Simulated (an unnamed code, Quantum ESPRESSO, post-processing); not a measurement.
# 2H-WTe2, layer by layer, part 3 of 9

Wanted: polarisability and band edges of 2H-WTe2, layer by layer.

Quantum ESPRESSO 7.5; plane-wave DFT, PBE, GBRV ultrasoft pseudopotentials; geometry by the unnamed code with PAW datasets.

So far. Step 3 (Ground state, 1 layer: no field): The run needed 12 iterations to bring the estimated error under 1e-09 Ry; the largest force on any atom, held or free, is 0.13 eV/Å. Step 6 (Potential by pp.x, 1 layer): The slope in the vacuum is 0.100 eV/Å for an applied 0.10 V/Å, as it should be.

**7. Bands along a path, 1 layer: no field**

The density is frozen and the levels are solved along a path.

File n1.f0.bands.in:

```
&control
  prefix = 'n1.f0.bands'
  outdir = './out'
  pseudo_dir = './pseudo'
  calculation = 'bands'
  tefield = .true.
  dipfield = .true.
/
&system
  ibrav = 0
  nat = 3
  ntyp = 2
  ecutwfc = 40
  ecutrho = 200
  occupations = 'smearing'
  smearing = 'fd'
  degauss = 0.004
  edir = 3
  emaxpos = 0.97
  eopreg = 0.04
  eamp = 0.0
  nbnd = 17
/
&electrons
  conv_thr = 1e-07
  mixing_beta = 0.4
  electron_maxstep = 120
  mixing_mode = 'local-TF'
/
ATOMIC_SPECIES
  Te  127.6000  te_pbe_v1.uspp.F.UPF
  W   183.8400  w_pbe_v1.2.uspp.F.UPF
CELL_PARAMETERS angstrom
  3.55834960945973 -0.00000000000000 -0.00000000000000
  -1.77917480472987 3.08162115733857 0.00000000000000
  -0.00000000000000 0.00000000000000 20.98363184380000
ATOMIC_POSITIONS crystal
  Te  0.333333333333 0.666666666667 0.413547361732
  W   -0.000000000000 -0.000000000000 0.499999994348
  Te  0.333333333333 0.666666666667 0.586452643920
K_POINTS crystal_b
4
  0.0000000000 0.0000000000 0.0000000000 12
  0.5000000000 0.0000000000 0.0000000000 12
  0.3333333333 0.3333333333 0.0000000000 12
  0.0000000000 0.0000000000 0.0000000000 1
```

On the command line:

```bash
$ cp -r out/n1.f0.save out/n1.f0.bands.save
$ cp out/n1.f0.xml out/n1.f0.bands.xml
$ OMP_NUM_THREADS=1 mpirun -n 4 pw.x -nk 4 -in n1.f0.bands.in > n1.f0.bands.out
```

The log of the run:

```text
[banner, memory and clock lines left out]
Program PWSCF v.7.5 starts

          URL

     Presently no symmetry can be used with electric field

     Atomic positions and unit cell read from directory:
     ./out/n1.f0.bands.save/

     G-vector sticks info

     bravais-lattice index     =            0
     lattice parameter (alat)  =       6.7243  a.u.
     unit-cell volume          =    1552.7628 (a.u.)^3
     number of atoms/cell      =            3
     number of atomic types    =            2
     number of electrons       =        26.00
     number of Kohn-Sham states=           17
     kinetic-energy cutoff     =      40.0000  Ry
     charge density cutoff     =     200.0000  Ry
     Exchange-correlation= SLA  PW   PBE  PBE
                           (   1   4   3   4   0   0   0)

     celldm(1)=   6.724306  celldm(2)=   0.000000  celldm(3)=   0.000000
     celldm(4)=   0.000000  celldm(5)=   0.000000  celldm(6)=   0.000000

     crystal axes: (cart. coord. in units of alat)
               a(1) = (   1.000000  -0.000000  -0.000000 )
               a(2) = (  -0.500000   0.866025   0.000000 )
               a(3) = (  -0.000000   0.000000   5.897012 )

     reciprocal axes: (cart. coord. in units 2 pi/alat)
               b(1) = (  1.000000  0.577350  0.000000 )
               b(2) = (  0.000000  1.154701  0.000000 )
               b(3) = (  0.000000  0.000000  0.169577 )

     PseudoPot. # 1 for Te read from file:
     ./pseudo/te_pbe_v1.uspp.F.UPF
     Pseudo is Ultrasoft + core correction, Zval =  6.0
     Generated by new atomic code, or converted to UPF format
     Using radial grid of  891 points,  5 beta functions with:
                l(1) =   0
                l(2) =   0
                l(3) =   1
                l(4) =   1
                l(5) =   2
     Q(r) pseudized with  6 coefficients,  rinner =    1.800   1.800   1.800
                                                       1.800   1.800

     PseudoPot. # 2 for W  read from file:
     ./pseudo/w_pbe_v1.2.uspp.F.UPF
     Pseudo is Ultrasoft + core correction, Zval = 14.0
     Generated by new atomic code, or converted to UPF format
     Using radial grid of  923 points,  8 beta functions with:
                l(1) =   0
                l(2) =   0
                l(3) =   0
                l(4) =   1
                l(5) =   1
                l(6) =   2
                l(7) =   2
                l(8) =   3
     Q(r) pseudized with  6 coefficients,  rinner =    1.350   1.350   1.350
                                                       1.350   1.350   1.350
                                                       1.350

     atomic species   valence    mass     pseudopotential
     Te                6.00   127.60000     Te( 1.00)
     W                14.00   183.84000     W ( 1.00)

     No symmetry found

   Cartesian axes

     site n.     atom                  positions (alat units)
         1        Te     tau(   1) = (  -0.0000000   0.5773503   2.4386939  )
         2        W      tau(   2) = (   0.0000000   0.0000000   2.9485062  )
         3        Te     tau(   3) = (  -0.0000000   0.5773503   3.4583185  )

     number of k points=    37  Fermi-Dirac smearing, width (Ry)=  0.0040
                       cart. coord. in units 2pi/alat
        k(    1) = (   0.0000000   0.0000000   0.0000000), wk =   0.0540541
        k(    2) = (   0.0416667   0.0240563   0.0000000), wk =   0.0540541
        k(    3) = (   0.0833333   0.0481125   0.0000000), wk =   0.0540541
        k(    4) = (   0.1250000   0.0721688   0.0000000), wk =   0.0540541
        k(    5) = (   0.1666667   0.0962250   0.0000000), wk =   0.0540541
        k(    6) = (   0.2083333   0.1202813   0.0000000), wk =   0.0540541
        k(    7) = (   0.2500000   0.1443376   0.0000000), wk =   0.0540541
        k(    8) = (   0.2916667   0.1683938   0.0000000), wk =   0.0540541
        k(    9) = (   0.3333333   0.1924501   0.0000000), wk =   0.0540541
        k(   10) = (   0.3750000   0.2165064   0.0000000), wk =   0.0540541
        k(   11) = (   0.4166667   0.2405626   0.0000000), wk =   0.0540541
        k(   12) = (   0.4583333   0.2646189   0.0000000), wk =   0.0540541
        k(   13) = (   0.5000000   0.2886751   0.0000000), wk =   0.0540541
        k(   14) = (   0.4861111   0.3127314   0.0000000), wk =   0.0540541
        k(   15) = (   0.4722222   0.3367877   0.0000000), wk =   0.0540541
        k(   16) = (   0.4583333   0.3608439   0.0000000), wk =   0.0540541
        k(   17) = (   0.4444444   0.3849002   0.0000000), wk =   0.0540541
        k(   18) = (   0.4305556   0.4089564   0.0000000), wk =   0.0540541
        k(   19) = (   0.4166667   0.4330127   0.0000000), wk =   0.0540541
        k(   20) = (   0.4027778   0.4570690   0.0000000), wk =   0.0540541
        k(   21) = (   0.3888889   0.4811252   0.0000000), wk =   0.0540541
        k(   22) = (   0.3750000   0.5051815   0.0000000), wk =   0.0540541
        k(   23) = (   0.3611111   0.5292377   0.0000000), wk =   0.0540541
        k(   24) = (   0.3472222   0.5532940   0.0000000), wk =   0.0540541
        k(   25) = (   0.3333333   0.5773503   0.0000000), wk =   0.0540541
        k(   26) = (   0.3055556   0.5292377   0.0000000), wk =   0.0540541
        k(   27) = (   0.2777778   0.4811252   0.0000000), wk =   0.0540541
        k(   28) = (   0.2500000   0.4330127   0.0000000), wk =   0.0540541
        k(   29) = (   0.2222222   0.3849002   0.0000000), wk =   0.0540541
        k(   30) = (   0.1944444   0.3367877   0.0000000), wk =   0.0540541
        k(   31) = (   0.1666667   0.2886751   0.0000000), wk =   0.0540541
        k(   32) = (   0.1388889   0.2405626   0.0000000), wk =   0.0540541
        k(   33) = (   0.1111111   0.1924501   0.0000000), wk =   0.0540541
        k(   34) = (   0.0833333   0.1443376   0.0000000), wk =   0.0540541
        k(   35) = (   0.0555556   0.0962250   0.0000000), wk =   0.0540541
        k(   36) = (   0.0277778   0.0481125   0.0000000), wk =   0.0540541
        k(   37) = (   0.0000000   0.0000000   0.0000000), wk =   0.0540541

     Dense  grid:    74027 G-vectors     FFT dimensions: (  32,  32, 180)

     Smooth grid:    53241 G-vectors     FFT dimensions: (  27,  27, 160)

     The potential is recalculated from file :
     ./out/n1.f0.bands.save/charge-density

     negative rho (up, down):  6.917E-02 0.000E+00

     Adding external electric field

     Computed dipole along edir(3) :
        Dipole               -0.0000 Ry au,         -0.0001 Debye
        Dipole field         -0.0000 Ry au,

        Potential amp.        0.0000 Ry
        Total length         38.0672 bohr

     Starting wfcs are   21 randomized atomic wfcs

[...]
-1.6440  -1.5529  -0.7032  -0.6608  -0.2451   3.1678   3.3040   3.3313
     3.4698

          k = 0.0833 0.0481 0.0000 (  6643 PWs)   bands (ev):

   -73.7746 -37.9719 -37.9379 -37.9330 -12.6687 -11.5449  -5.2321  -1.8857
    -1.8462  -1.4924  -0.8123  -0.6674  -0.2537   2.9269   2.9508   3.3257
     3.3947

          k = 0.1250 0.0722 0.0000 (  6617 PWs)   bands (ev):

   -73.7743 -37.9703 -37.9452 -37.9347 -12.5467 -11.4654  -5.0926  -2.1567
    -2.0507  -1.3945  -0.9733  -0.7200  -0.2830   2.5426   2.6816   3.1206
     3.5221

          k = 0.1667 0.0962 0.0000 (  6632 PWs)   bands (ev):

   -73.7740 -37.9685 -37.9553 -37.9371 -12.3801 -11.3574  -4.9059  -2.5477
    -2.2698  -1.2648  -1.1649  -0.8396  -0.3513   2.1890   2.5331   2.8877
     3.6620

          k = 0.2083 0.1203 0.0000 (  6626 PWs)   bands (ev):

   -73.7736 -37.9667 -37.9663 -37.9398 -12.1734 -11.2242  -4.6843  -2.9902
    -2.5477  -1.3675  -1.1106  -1.0075  -0.4702   1.9428   2.5181   2.6555
     3.7942

          k = 0.2500 0.1443 0.0000 (  6636 PWs)   bands (ev):

   -73.7732 -37.9790 -37.9639 -37.9429 -11.9334 -11.0711  -4.4555  -3.4469
    -2.8842  -1.5658  -1.1797  -0.9421  -0.6261   1.8205   2.4448   2.6195
     3.9059

          k = 0.2917 0.1684 0.0000 (  6624 PWs)   bands (ev):

   -73.7728 -37.9912 -37.9614 -37.9458 -11.6696 -10.9053  -4.3383  -3.7955
    -3.2604  -1.7482  -1.3225  -0.7782  -0.7719   1.8025   2.2703   2.7995
     3.9922

          k = 0.3333 0.1925 0.0000 (  6638 PWs)   bands (ev):

   -73.7725 -38.0027 -37.9592 -37.9487 -11.3959 -10.7370  -4.6103  -3.7588
    -3.6418  -1.9064  -1.4265  -0.8791  -0.6142   1.8551   2.1403   3.0190
     4.0536

          k = 0.3750 0.2165 0.0000 (  6626 PWs)   bands (ev):

   -73.7722 -38.0125 -37.9571 -37.9510 -11.1318 -10.5792  -5.0115  -3.9896
    -3.5943  -2.0346  -1.4960  -0.8984  -0.4820   1.9502   2.0568   3.2415
     4.0940

          k = 0.4167 0.2406 0.0000 (  6642 PWs)   bands (ev):

   -73.7719 -38.0202 -37.9556 -37.9530 -10.9047 -10.4481  -5.3599  -4.2687
    -3.4662  -2.1289  -1.5388  -0.8415  -0.3849   2.0130   2.0707   3.4318
     3.7273

          k = 0.4583 0.2646 0.0000 (  6640 PWs)   bands (ev):

   -73.7718 -38.0249 -37.9547 -37.9540 -10.7475 -10.3603  -5.5955  -4.4497
    -3.3944  -2.1864  -1.5615  -0.7581  -0.3268   1.9961   2.2023   3.2740
     3.5590

          k = 0.5000 0.2887 0.0000 (  6666 PWs)   bands (ev):

   -73.7717 -38.0266 -37.9546 -37.9546 -10.6907 -10.3293  -5.6791  -4.5125
    -3.3721  -2.2058  -1.5686  -0.7186  -0.3076   1.9922   2.2780   3.0804
     3.6033

          k = 0.4861 0.3127 0.0000 (  6648 PWs)   bands (ev):

   -73.7717 -38.0264 -37.9548 -37.9545 -10.6863 -10.3261  -5.6697  -4.5103
    -3.3686  -2.2236  -1.5658  -0.8027  -0.2756   1.9936   2.2811   3.1102
     3.6206

          k = 0.4722 0.3368 0.0000 (  6646 PWs)   bands (ev):

   -73.7717 -38.0257 -37.9562 -37.9543 -10.6731 -10.3167  -5.6416  -4.5041
    -3.3582  -2.2746  -1.5590  -1.0061  -0.2196   1.9941   2.2925   3.1932
     3.6680

          k = 0.4583 0.3608 0.0000 (  6648 PWs)   bands (ev):

   -73.7717 -38.0246 -37.9585 -37.9541 -10.6516 -10.3015  -5.5952  -4.4946
    -3.3422  -2.3515  -1.5519  -1.2763  -0.1702   1.9847   2.3185   3.3138
     3.5482

          k = 0.4444 0.3849 0.0000 (  6644 PWs)   bands (ev):

   -73.7716 -38.0232 -37.9612 -37.9539 -10.6227 -10.2811  -5.5310  -4.4831
    -3.3222  -2.4459  -1.5854  -1.5480  -0.1282   1.9559   2.3660   3.2856
     3.4548

          k = 0.4306 0.4090 0.0000 (  6648 PWs)   bands (ev):

   -73.7716 -38.0213 -37.9648 -37.9537 -10.5876 -10.2565  -5.4501  -4.4712
    -3.3016  -2.5490  -1.9128  -1.5495  -0.0879   1.9038   2.4361   3.0403
     3.6035

          k = 0.4167 0.4330 0.0000 (  6648 PWs)   bands (ev):

   -73.7715 -38.0191 -37.9688 -37.9535 -10.5480 -10.2289  -5.3539  -4.4612
    -3.2861  -2.6524  -2.2395  -1.5572  -0.0438   1.8305   2.5252   2.8246
     3.7530

          k = 0.4028 0.4571 0.0000 (  6650 PWs)   bands (ev):

   -73.7715 -38.0164 -37.9734 -37.9532 -10.5057 -10.1999  -5.2445  -4.4551
    -3.2881  -2.7485  -2.5421  -1.5708   0.0078   1.7401   2.6280   2.6437
     3.9002

          k = 0.3889 0.4811 0.0000 (  6646 PWs)   bands (ev):

   -73.7714 -38.0135 -37.9781 -37.9529 -10.4635 -10.1712  -5.1255  -4.4545
    -3.3362  -2.8305  -2.7818  -1.5891   0.0682   1.6383   2.4997   2.7385
     4.0440

          k = 0.3750 0.5052 0.0000 (  6651 PWs)   bands (ev):

   -73.7714 -38.0105 -37.9828 -37.9527 -10.4242 -10.1449  -5.0030  -4.4599
    -3.4642  -2.9138  -2.8939  -1.6097   0.1352   1.5325   2.3925   2.8497
     4.1820

          k = 0.3611 0.5292 0.0000 (  6651 PWs)   bands (ev):

   -73.7713 -38.0074 -37.9873 -37.9525 -10.3914 -10.1233  -4.8881  -4.4696
    -3.6366  -2.9582  -2.9367  -1.6294   0.2022   1.4345   2.3203   2.9516
     4.3074

          k = 0.3472 0.5533 0.0000 (  6649 PWs)   bands (ev):

   -73.7713 -38.0046 -37.9910 -37.9523 -10.3688 -10.1087  -4.8014  -4.4796
    -3.7767  -2.9678  -2.9599  -1.6442   0.2556   1.3610   2.2801   3.0292
     4.4009

          k = 0.3333 0.5774 0.0000 (  6633 PWs)   bands (ev):

   -73.7713 -38.0032 -37.9924 -37.9523 -10.3603 -10.1033  -4.7693  -4.4844
    -3.8297  -2.9683  -2.9667  -1.6501   0.2771   1.3325   2.2678   3.0608
     4.4328

          k = 0.3056 0.5292 0.0000 (  6639 PWs)   bands (ev):

   -73.7714 -38.0065 -37.9878 -37.9525 -10.4007 -10.1281  -4.8470  -4.4531
    -3.6584  -2.9748  -2.9483  -1.6204   0.1911   1.4458   2.3065   2.9092
     4.4403

          k = 0.2778 0.4811 0.0000 (  6633 PWs)   bands (ev):

   -73.7715 -38.0094 -37.9800 -37.9531 -10.5322 -10.2073  -4.9036  -4.3339
    -3.3571  -2.9671  -2.9088  -1.5240   0.0172   1.6839   2.3908   2.5436
     4.4365

          k = 0.2500 0.4330 0.0000 (  6619 PWs)   bands (ev):

   -73.7717 -38.0090 -37.9717 -37.9545 -10.7530 -10.3395  -4.8198  -4.1065
    -3.3170  -2.8540  -2.7083  -1.3699  -0.1293   1.8389   2.2069   2.4684
     4.2289

          k = 0.2222 0.3849 0.0000 (  6611 PWs)   bands (ev):

   -73.7720 -38.0046 -37.9639 -37.9565 -11.0398 -10.5128  -4.5922  -3.7751
    -3.5075  -2.7718  -2.2823  -1.1852  -0.2146   1.6823   2.1629   2.4912
     4.0715

          k = 0.1944 0.3368 0.0000 (  6615 PWs)   bands (ev):

   -73.7724 -37.9969 -37.9588 -37.9566 -11.3604 -10.7096  -4.2695  -3.7599
    -3.3668  -2.6411  -1.8556  -1.0017  -0.2783   1.5420   2.1771   2.4462
     3.9880

          k = 0.1667 0.2887 0.0000 (  6641 PWs)   bands (ev):

   -73.7729 -37.9867 -37.9615 -37.9502 -11.6846 -10.9124  -4.1978  -3.7144
    -2.9439  -2.4220  -1.4906  -0.8457  -0.3648   1.5960   2.1921   2.3731
     3.9394

          k = 0.1389 0.2406 0.0000 (  6641 PWs)   bands (ev):

   -73.7733 -37.9743 -37.9643 -37.9445 -11.9889 -11.1056  -4.4808  -3.2673
    -2.6039  -2.0570  -1.2691  -0.7335  -0.4242   1.7959   2.3050   2.3343
     3.8694

          k = 0.1111 0.1925 0.0000 (  6645 PWs)   bands (ev):

   -73.7738 -37.9672 -37.9613 -37.9399 -12.2562 -11.2773  -4.7669  -2.7797
    -2.3466  -1.6054  -1.2546  -0.6689  -0.3805   2.0577   2.3837   2.5782
     3.7506

          k = 0.0833 0.1443 0.0000 (  6623 PWs)   bands (ev):

   -73.7742 -37.9695 -37.9493 -37.9361 -12.4746 -11.4186  -5.0105  -2.3173
    -2.1218  -1.3568  -1.1919  -0.6444  -0.3031   2.4022   2.5557   2.9297
     3.5935

          k = 0.0556 0.0962 0.0000 (  6627 PWs)   bands (ev):

   -73.7745 -37.9714 -37.9398 -37.9335 -12.6359 -11.5235  -5.1944  -1.9295
    -1.9280  -1.4688  -0.8895  -0.6463  -0.2593   2.8359   2.8386   3.2439
     3.4338

          k = 0.0278 0.0481 0.0000 (  6641 PWs)   bands (ev):

   -73.7747 -37.9728 -37.9337 -37.9319 -12.7347 -11.5879  -5.3084  -1.7904
    -1.6670  -1.5463  -0.7181  -0.6581  -0.2457   3.1360   3.2803   3.3150
     3.4511

          k = 0.0000 0.0000 0.0000 (  6643 PWs)   bands (ev):

   -73.7748 -37.9732 -37.9315 -37.9315 -12.7680 -11.6097  -5.3470  -1.7396
    -1.5735  -1.5735  -0.6644  -0.6644  -0.2438   3.2710   3.2710   3.5221
     3.5221

     XML data file, pseudopotentials, collected wavefunctions

```

This step gave:

* dipole along the normal: -2.08e-5 e·Å
* valence top, on the run's zero: 0.2771 eV
* conduction bottom, on the run's zero: 1.333 eV

Band numbers count within the set of bands kept for display. The electronic bands at the labelled points (eV, zero at the highest filled level of the SCF mesh; v1 is the highest filled band, c1 the lowest empty one):

| point | v4 | v3 | v2 | v1 | c1 | c2 | c3 | c4 |
| --- | --- | --- | --- | --- | --- | --- | --- | --- |
| Γ | -1.85 | -0.94 | -0.94 | -0.52 | 2.99 | 2.99 | 3.24 | 3.24 |
| M | -2.48 | -1.85 | -1.00 | -0.58 | 1.72 | 2.00 | 2.80 | 3.33 |
| K | -3.25 | -3.24 | -1.93 | 0.00 | 1.06 | 1.99 | 2.78 | 4.16 |
| Γ | -1.85 | -0.94 | -0.94 | -0.52 | 2.99 | 2.99 | 3.24 | 3.24 |

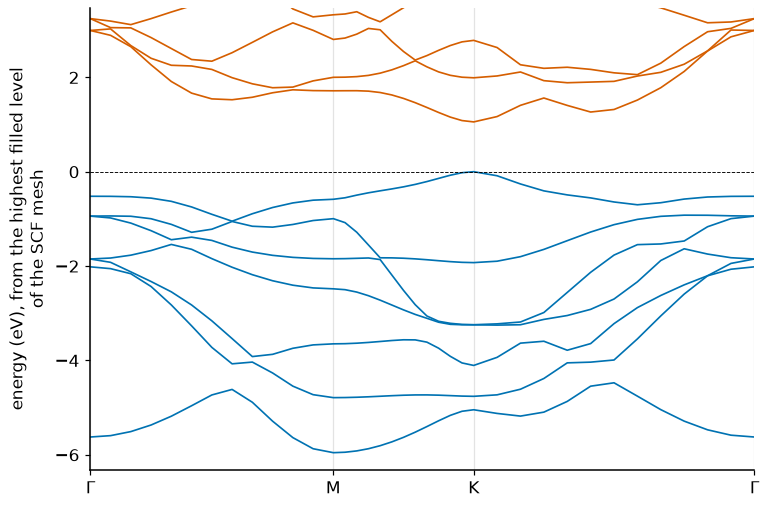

Electronic bands along the path; lines of filled and empty bands in two colours.

Along this path the valence top lies at K and the conduction bottom at K.

**8. Polarisability from the dipole between 0 and 0.1 V/A, 1 layer**

This step gave:

```
change of slope in the vacuum : 0.09998 eV/Å
polarisability a cell         : 5.496 Å³
sheet polarisability 4πα/A    : 6.298 Å
```

The change of the potential energy, second field less first by z:

| z (Å) | change of the potential energy, second field less first (eV) |
| --- | --- |
| 0 | -0.366 |
| 2 | -0.533 |
| 4 | -0.333 |
| 6 | -0.136 |
| 8 | -0.0131 |
| 10 | -0.00306 |
| 12 | 0.00450 |
| 14 | 0.0546 |
| 16 | 0.237 |
| 18 | 0.437 |
| 20 | 0.637 |

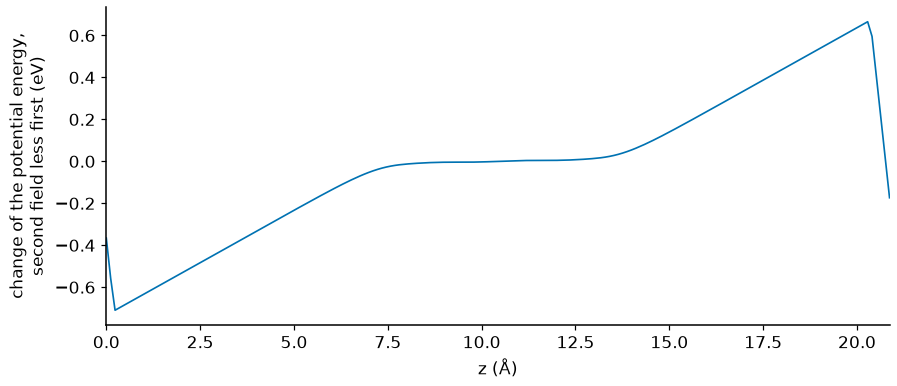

Change of the potential energy, second field less first, plotted against z.

(Part 3 of 9 ends here.)

[Logs are printed without paths, hosts, clocks, repeated set-up lines and the standing remarks that a program may print on its own settings, such as how far it seeks lower states.]

[Hosts, paths, dates, database ids (printed as entryN), source tags and the programs' standing remarks are cut or masked in the printed files.]

[Maps of the electrostatic potential energy from the unnamed code leave out the sawtooth potential of an applied field or a dipole correction, so their vacuum need not be flat; planar profiles and work functions include it.]
